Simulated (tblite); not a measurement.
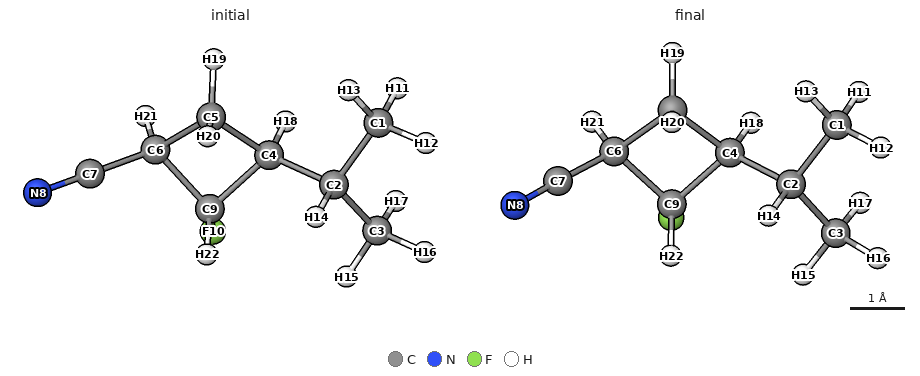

The structure of C8H12FN before (left) and after (right) a relaxation, at one scale.

The picture is a ball-and-stick view, seen from a free direction.

Level of theory: tblite, GFN2-xTB geometry optimisation, gas phase. 

What changed between the two?

Answer. After 55 geometry steps the energy has fallen by 20.2 kJ/mol. The largest move after the best rigid fit is that of N8, 0.55 Å. Largest moves by element: N 0.55 Å, H 0.33 Å, F 0.33 Å, C 0.30 Å. Near-neighbour distances that change, for instance: C7–N8 1.169 → 1.144 Å, C4–C5 1.566 → 1.541 Å, C9–F10 1.349 → 1.369 Å, C1–H12 1.107 → 1.087 Å. Bond angles that change, for instance: F10–C9–H22 110.7° → 107.1°, C4–C9–H22 112.3° → 115.1°, C4–C5–C6 86.8° → 89.6°. The run took 0.35 s on 1 thread of Arm Neoverse V2, on a shared host.
